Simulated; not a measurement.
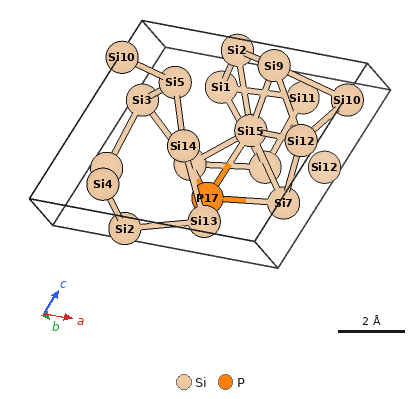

The starting structure (ball-and-stick view of the cell of the calculation, seen at an oblique angle; atoms are numbered from 1 in the order of the input).

# Molecular dynamics, with input and output: Si₁₆P (part 1 of 3)

System: Si₁₆P (defect cell, 17 atoms in the cell).
Method: DFT LDA, scalar-relativistic, plane waves, PAW, PAW set soft_1, spin-polarised.

It belongs to a series of runs on one base structure; here: dynamics from the last frame of the run before. Figures and captions count atoms from 1; the log counts them from 0 in places.

### What the program printed
```
Warning: md: disabling space-group detection — thermal motion breaks the input geometry's symmetry, so no spatial operation reduces the k-mesh or symmetrises the density; time reversal is kept, so that k and −k are solved as one point where they differ and the mesh holds both, and exact exchange and, on two spinor components, a DFT+U term hold to it where the run has them: on two components no moment then forms, and a state that bears one, which a typed moment (crystal.atoms[].spin; refused beside efield: under a hybrid functional) reaches, can lie lower, under hf by electronvolts; crystal.symmetry.detect: false (a key that needs symmetry detection or time reversal refuses this as the deck is read) with time_reversal: false beside it drops time reversal too
Warning: [file] the record states the generating functional pbe (its physics header spells it `PBE`), which answers neither for hamiltonian.xc's functional nor for the lda family's — results may be inconsistent (PPs are generated against a specific XC)
Warning: [file] the record states the generating functional pbe (its physics header spells it `PBE`), which answers neither for hamiltonian.xc's functional nor for the lda family's — results may be inconsistent (PPs are generated against a specific XC)
Engine: dft, aarch64-unknown-linux-gnu
Pseudopotentials: kind: paw
Pseudopotential: Si, paw, valence charge 4, recommended cutoff 420 eV (normal), [file]
Pseudopotential: P, paw, valence charge 5, recommended cutoff 420 eV (normal), [file]
Functional definition: SPW92
  exchange = slater_x
  correlation = pw_c
Crystal: 17 atoms, lattice volume = 320.206 Å³
Basis set: ecut = 420 eV, 6231 PW (Γ)
Bands: 52, of which v1, the nominal top of the filled ones, is band 35 counted from 1 (34 counted from 0)
Symmetry: 1 space group operations
k-points: 8
Non-local potential: Si, projectors of the file, l = 0: 2, l = 1: 2, l = 2: 1
Non-local potential: P, projectors of the file, l = 0: 2, l = 1: 2, l = 2: 1
PAW form: soft (Blöchl's): semilocal exchange-correlation on the pseudo side does not see the compensation charge
PAW frozen core: Si, regenerated for the run's functional, and the local potential with it (the file was generated under x = pbe(κ = 0.804, μ = 0.2195149727645171), c = pbe(β = 0.06672455060314922))
PAW frozen core: P, regenerated for the run's functional, and the local potential with it (the file was generated under x = pbe(κ = 0.804, μ = 0.2195149727645171), c = pbe(β = 0.06672455060314922))
PAW one-centre angular grid: Si, 110 points (default); XC on 64 Gauss nodes
PAW one-centre angular grid: P, 110 points (default); XC on 64 Gauss nodes
Initial density: superposition of atomic densities (chi_scale 0.1, normalization cell)
Starting moments: Σ|m| = 1 μB on 1 of 17 sites
Initial wavefunctions: pseudopotential atomic-orbital guess
Functional: x = slater, c = lda
SCF iter   1: F=—  HF=-10456.082049 eV  |F-HF|=—  |Δ(HF+E_count)|=         —  Δρ=1.52e-2 (↑1.46e-2 ↓1.52e-2)  dr2=3.67e0  dr2_m=9.12e-2  M=0.154 μB ∫|m|=0.278 μB  β_m=0.30  ethr=3.10e-3  ⟨swp⟩=8.6  Hψ=4753  notcnv=0  defer=25
preconditioner: auto → Kerker (q_TF=auto, 2.112 Å⁻¹)  [metal: Δε(μ)=0.024 eV  Ē_g=7.399 eV  σ=0.050 eV  W_gap=0.12  n_scr=58 (ndim 8)  ℏωp=17.2 eV  f_vac=0.000  D(μ)=6.23/eV (n_scr^D=26)]
spin=Collinear: Kerker preconditioning applied to the charge; magnetization (m = ρ↑ − ρ↓) channel mixes plain (no charge-response kernel on spin).
SCF iter   2: F=—  HF=-10455.692924 eV  |F-HF|=—  |Δ(HF+E_count)|=   3.89e-1  Δρ=1.15e-2 (↑1.11e-2 ↓1.15e-2)  dr2=2.13e0  dr2_m=5.25e-2  M=0.112 μB ∫|m|=0.216 μB  β_m=0.30  ethr=3.10e-3  ⟨swp⟩=1.0  Hψ=960  notcnv=0  defer=30
SCF iter   3: F=—  HF=-10455.156318 eV  |F-HF|=—  |Δ(HF+E_count)|=   5.37e-1  Δρ=3.83e-3 (↑3.83e-3 ↓3.55e-3)  dr2=7.76e-2  dr2_m=3.03e-2  M=0.075 μB ∫|m|=0.163 μB  β_m=0.30  ethr=3.09e-3  ⟨swp⟩=3.2  Hψ=1437  notcnv=0  defer=30
SCF iter   4: F=—  HF=-10455.165217 eV  |F-HF|=—  |Δ(HF+E_count)|=   8.90e-3  Δρ=2.77e-3 (↑2.77e-3 ↓2.72e-3)  dr2=3.29e-2  dr2_m=1.77e-2  M=0.057 μB ∫|m|=0.127 μB  β_m=0.30  ethr=1.12e-4  ⟨swp⟩=2.6  Hψ=1225  notcnv=0  defer=104
SCF iter   5: F=—  HF=-10455.169435 eV  |F-HF|=—  |Δ(HF+E_count)|=   4.22e-3  Δρ=1.97e-3 (↑1.85e-3 ↓1.97e-3)  dr2=3.49e-3  dr2_m=1.03e-2  M=0.043 μB ∫|m|=0.100 μB  β_m=0.30  ethr=4.77e-5  ⟨swp⟩=2.9  Hψ=1269  notcnv=0  defer=104
SCF iter   6: F=—  HF=-10455.175094 eV  |F-HF|=—  |Δ(HF+E_count)|=   5.66e-3  Δρ=1.45e-3 (↑1.43e-3 ↓1.45e-3)  dr2=7.46e-4  dr2_m=6.02e-3  M=0.032 μB ∫|m|=0.078 μB  β_m=0.30  ethr=5.05e-6  ⟨swp⟩=2.4  Hψ=1162  notcnv=0  defer=104
SCF iter   7: F=—  HF=-10455.178586 eV  |F-HF|=—  |Δ(HF+E_count)|=   3.49e-3  Δρ=1.11e-3 (↑1.11e-3 ↓1.09e-3)  dr2=1.34e-4  dr2_m=3.53e-3  M=0.025 μB ∫|m|=0.061 μB  β_m=0.30  ethr=1.08e-6  ⟨swp⟩=2.2  Hψ=1287  notcnv=0  defer=104
Mixer restart at iter 7: flushing history
spin-set hold released at iteration 7 (site moments contracting): the magnetisation degrees of freedom join the quasi-Newton model from the next iteration; the mixer history was flushed
SCF iter   8: F=—  HF=-10455.180664 eV  |F-HF|=—  |Δ(HF+E_count)|=   2.08e-3  Δρ=8.49e-4 (↑8.49e-4 ↓8.37e-4)  dr2=7.75e-5  dr2_m=2.07e-3  M=0.019 μB ∫|m|=0.048 μB  β_m=0.65  ethr=1.94e-7  ⟨swp⟩=2.0  Hψ=1294  notcnv=0  defer=104
SCF iter   9: F=—  HF=-10455.183586 eV  |F-HF|=—  |Δ(HF+E_count)|=   2.92e-3  Δρ=3.11e-5 (↑3.11e-5 ↓3.04e-5)  dr2=3.64e-6  dr2_m=2.47e-6  M=-0.000 μB ∫|m|=0.003 μB  β_m=0.80  ethr=1.12e-7  ⟨swp⟩=3.1  Hψ=1948  notcnv=0  defer=104
SCF iter  10: F=—  HF=-10455.183590 eV  |F-HF|=—  |Δ(HF+E_count)|=   3.67e-6  Δρ=1.08e-5 (↑1.06e-5 ↓1.08e-5)  dr2=1.12e-6  dr2_m=2.56e-7  M=0.000 μB ∫|m|=0.001 μB  β_m=0.90  ethr=5.27e-9  ⟨swp⟩=2.0  Hψ=1345  notcnv=0  defer=104
SCF iter  11: F=—  HF=-10455.183590 eV  |F-HF|=—  |Δ(HF+E_count)|=   3.64e-7  Δρ=2.17e-6 (↑1.73e-6 ↓2.17e-6)  dr2=1.30e-7  dr2_m=2.81e-9  M=0.000 μB ∫|m|=0.000 μB  β_m=0.95  ethr=1.62e-9  ⟨swp⟩=2.1  Hψ=1288  notcnv=0  defer=104
iter 12 did not close the SCF: its close was put off for a magnetic moment that had not settled (scf_convergence_deferred on its scf_iter line)
SCF iter  12: F=-10455.183590 eV  HF=-10455.183590 eV  |F-HF|=7.74e-9  |Δ(HF+E_count)|=   1.26e-8  Δρ=8.45e-7 (↑8.45e-7 ↓6.27e-7)  dr2=1.39e-8  dr2_m=6.73e-10  M=0.000 μB ∫|m|=0.000 μB  β_m=0.97  ethr=1.45e-10  ⟨swp⟩=4.1  Hψ=2276  notcnv=0
SCF iter  13: F=-10455.183590 eV  HF=-10455.183590 eV  |F-HF|=5.46e-12  |Δ(HF+E_count)|=   1.09e-9  Δρ=1.44e-7 (↑1.44e-7 ↓1.39e-7)  dr2=1.29e-10  dr2_m=4.83e-11  M=-0.000 μB ∫|m|=0.000 μB  ethr=2.02e-11  ⟨swp⟩=1.2  Hψ=2252  notcnv=0
WARN: the starting moments were not kept: the SCF closed with an absolute magnetisation of 1.6e-5 μB, where they sum to 1 μB in size (1 site). That is at most 0.1 of that sum. Measured as dr2_m measures the in/out step, that magnetisation stands 4.9e-12 eV from none, at or under the dr2_threshold of 1.0e-7 eV: it is no larger than a step whose dr2_m would equal this threshold. The system may hold no moment; this SCF shows only that its start led to no more than that. To try another start: raise the starting moments (crystal.atoms[].spin, magnetization.per_species, magnetization.initial_magnetization, or on a non-collinear deck that types none of these the spinor_matrix: blocks that start its atoms; where the total moment is fixed, keep their sum and leave initial_magnetization as it is; typed ones take the place of any that the run laid by itself, positive ones on a crystal's lanthanoids without a Hubbard term where scf.initial_density.shell_occupations: [] is typed) or, if the notice of its spin-set hold's release reads "site moments contracting" or "site moments show no strong build", lengthen the hold (scf.mixing.spin_hold: { on: { confirm: 4 } }). Each may lead to a state that holds a moment. A second SCF, from the converged charge density, with the starting moments and any scf.initial_density.shell_occupations laid on it anew, would have followed, and was not run: the deck does not ask for one (magnetization.retry_lost_moments is false, the default). To let it run, set magnetization.retry_lost_moments: true and run the deck again, where that key's refused combinations let it; where memory then withholds it, that run's warning says so.
SCF 1 converged in 13 iterations: F = -10455.183590 eV  dr2 = 1.29e-10
  greatest PAW one-centre occupation: 0.805 electrons in one spin orbital (limit 2), on the P atom at site 16 (counted from 0), in its partial waves of l = 0
md step     0: t =     0.00 fs  T =  1680.0 K  F+E_penalty+E_count = -10455.18358991 eV  E_kin = 3.474509 eV  conserved = -10451.70908114 eV  (13 SCF iters)
Initial density: handed on by an earlier stage of this run
Starting moments: Σ|m| = 1 μB on 1 of 17 sites; this step starts from the density that it was given
Initial wavefunctions: those handed on with the density
iter 1 solved again at ethr=3.57e-5 eV; its pass at ethr=3.10e-3 eV (dr2=2.46e-2 eV) is discarded
SCF iter   1: F=—  HF=-10455.160044 eV  |F-HF|=—  |Δ(HF+E_count)|=         —  Δρ=9.53e-4 (↑9.49e-4 ↓9.53e-4)  dr2=2.82e-2  dr2_m=1.53e-5  M=-0.000 μB ∫|m|=0.002 μB  β_m=0.30  ethr=3.57e-5  ⟨swp⟩=4.9  Hψ=3865  notcnv=0  defer=2
preconditioner: auto → Kerker (q_TF=auto, 2.112 Å⁻¹)  [metal: Δε(μ)=0.081 eV  Ē_g=7.324 eV  σ=0.050 eV  W_gap=0.39  n_scr=58 (ndim 8)  ℏωp=17.2 eV  f_vac=0.000  D(μ)=5.72/eV (n_scr^D=26)]
spin=Collinear: Kerker preconditioning applied to the charge; magnetization (m = ρ↑ − ρ↓) channel mixes plain (no charge-response kernel on spin).
SCF iter   2: F=—  HF=-10455.156855 eV  |F-HF|=—  |Δ(HF+E_count)|=   3.19e-3  Δρ=6.89e-4 (↑6.85e-4 ↓6.89e-4)  dr2=1.39e-2  dr2_m=8.17e-6  M=-0.000 μB ∫|m|=0.002 μB  β_m=0.65  ethr=3.57e-5  ⟨swp⟩=1.1  Hψ=833  notcnv=0
SCF iter   3: F=—  HF=-10455.153700 eV  |F-HF|=—  |Δ(HF+E_count)|=   3.16e-3  Δρ=7.70e-5 (↑7.70e-5 ↓7.68e-5)  dr2=9.36e-5  dr2_m=9.14e-8  M=-0.000 μB ∫|m|=0.001 μB  β_m=0.79  ethr=2.01e-5  ⟨swp⟩=2.7  Hψ=1338  notcnv=0
SCF iter   4: F=—  HF=-10455.153676 eV  |F-HF|=—  |Δ(HF+E_count)|=   2.36e-5  Δρ=2.12e-5 (↑2.12e-5 ↓2.12e-5)  dr2=1.17e-5  dr2_m=7.89e-9  M=0.000 μB ∫|m|=0.000 μB  β_m=0.89  ethr=1.36e-7  ⟨swp⟩=2.4  Hψ=1423  notcnv=0
SCF iter   5: F=—  HF=-10455.153674 eV  |F-HF|=—  |Δ(HF+E_count)|=   1.91e-6  Δρ=4.94e-6 (↑4.94e-6 ↓4.92e-6)  dr2=6.45e-7  dr2_m=7.94e-11  M=0.000 μB ∫|m|=0.000 μB  β_m=0.95  ethr=1.70e-8  ⟨swp⟩=2.6  Hψ=1331  notcnv=0
[...]
the starting moments were not kept: the SCF closed with an absolute magnetisation of 4.2e-6 μB, where they sum to 1 μB in size (1 site). That is at most 0.1 of that sum. Measured as dr2_m measures the in/out step, that magnetisation stands 5.8e-13 eV from none, at or under the dr2_threshold of 1.0e-7 eV: it is no larger than a step whose dr2_m would equal this threshold.
md step     1: t =     2.00 fs  T =  1665.5 K  F+E_penalty+E_count = -10455.15367398 eV  E_kin = 3.444554 eV  conserved = -10451.70912058 eV  (6 SCF iters)
[... from here on the SCF iterations and repeated set-up lines of each step are left out, up to the last step ...]
md step     2: t =     4.00 fs  T =  1634.8 K  F+E_penalty+E_count = -10455.09026762 eV  E_kin = 3.380994 eV  conserved = -10451.70928223 eV  (6 SCF iters)
md step     3: t =     6.00 fs  T =  1587.4 K  F+E_penalty+E_count = -10454.99231213 eV  E_kin = 3.282998 eV  conserved = -10451.70934850 eV  (6 SCF iters)
md step     4: t =     8.00 fs  T =  1523.7 K  F+E_penalty+E_count = -10454.86036595 eV  E_kin = 3.151331 eV  conserved = -10451.70913038 eV  (6 SCF iters)
md step     5: t =    10.00 fs  T =  1445.8 K  F+E_penalty+E_count = -10454.69870044 eV  E_kin = 2.990233 eV  conserved = -10451.70867831 eV  (6 SCF iters)
md step     6: t =    12.00 fs  T =  1357.4 K  F+E_penalty+E_count = -10454.51496485 eV  E_kin = 2.807283 eV  conserved = -10451.70808345 eV  (6 SCF iters)
md step     7: t =    14.00 fs  T =  1263.1 K  F+E_penalty+E_count = -10454.31903721 eV  E_kin = 2.612284 eV  conserved = -10451.70743616 eV  (6 SCF iters)
md step     8: t =    16.00 fs  T =  1168.3 K  F+E_penalty+E_count = -10454.12184180 eV  E_kin = 2.416131 eV  conserved = -10451.70678057 eV  (6 SCF iters)
md step     9: t =    18.00 fs  T =  1078.2 K  F+E_penalty+E_count = -10453.93446044 eV  E_kin = 2.229860 eV  conserved = -10451.70616768 eV  (6 SCF iters)
md step    10: t =    20.00 fs  T =   997.8 K  F+E_penalty+E_count = -10453.76705699 eV  E_kin = 2.063539 eV  conserved = -10451.70569823 eV  (7 SCF iters)
md step    11: t =    22.00 fs  T =   930.7 K  F+E_penalty+E_count = -10453.62734382 eV  E_kin = 1.924792 eV  conserved = -10451.70546309 eV  (6 SCF iters)
md step    12: t =    24.00 fs  T =   878.8 K  F+E_penalty+E_count = -10453.51923498 eV  E_kin = 1.817513 eV  conserved = -10451.70548669 eV  (6 SCF iters)
md step    13: t =    26.00 fs  T =   842.1 K  F+E_penalty+E_count = -10453.44249238 eV  E_kin = 1.741530 eV  conserved = -10451.70570713 eV  (6 SCF iters)
md step    14: t =    28.00 fs  T =   818.9 K  F+E_penalty+E_count = -10453.39371364 eV  E_kin = 1.693587 eV  conserved = -10451.70598934 eV  (6 SCF iters)
md step    15: t =    30.00 fs  T =   807.1 K  F+E_penalty+E_count = -10453.36834755 eV  E_kin = 1.669284 eV  conserved = -10451.70619280 eV  (6 SCF iters)
md step    16: t =    32.00 fs  T =   805.1 K  F+E_penalty+E_count = -10453.36278281 eV  E_kin = 1.665089 eV  conserved = -10451.70625169 eV  (6 SCF iters)
md step    17: t =    34.00 fs  T =   812.0 K  F+E_penalty+E_count = -10453.37537680 eV  E_kin = 1.679327 eV  conserved = -10451.70621550 eV  (6 SCF iters)
md step    18: t =    36.00 fs  T =   827.6 K  F+E_penalty+E_count = -10453.40588376 eV  E_kin = 1.711650 eV  conserved = -10451.70620475 eV  (6 SCF iters)
md step    19: t =    38.00 fs  T =   851.7 K  F+E_penalty+E_count = -10453.45384950 eV  E_kin = 1.761532 eV  conserved = -10451.70631391 eV  (6 SCF iters)
md step    20: t =    40.00 fs  T =   883.4 K  F+E_penalty+E_count = -10453.51721994 eV  E_kin = 1.826930 eV  conserved = -10451.70655555 eV  (6 SCF iters)
md step    21: t =    42.00 fs  T =   920.6 K  F+E_penalty+E_count = -10453.59199587 eV  E_kin = 1.903918 eV  conserved = -10451.70687937 eV  (6 SCF iters)
md step    22: t =    44.00 fs  T =   960.9 K  F+E_penalty+E_count = -10453.67289095 eV  E_kin = 1.987310 eV  conserved = -10451.70720355 eV  (6 SCF iters)
```

Run time: the LDA dynamics run behind this (17 atoms in its input) needed 23 min on one thread of Arm Neoverse V2, with a peak memory of 0.61 GiB. The command was `dft run input.yaml --threads 1 --pin off --max-ram 3072MiB --backend cpu --events-out ev --progress --plain --runs-dir out`. The host was shared, so the time is rough. The program was a development build.
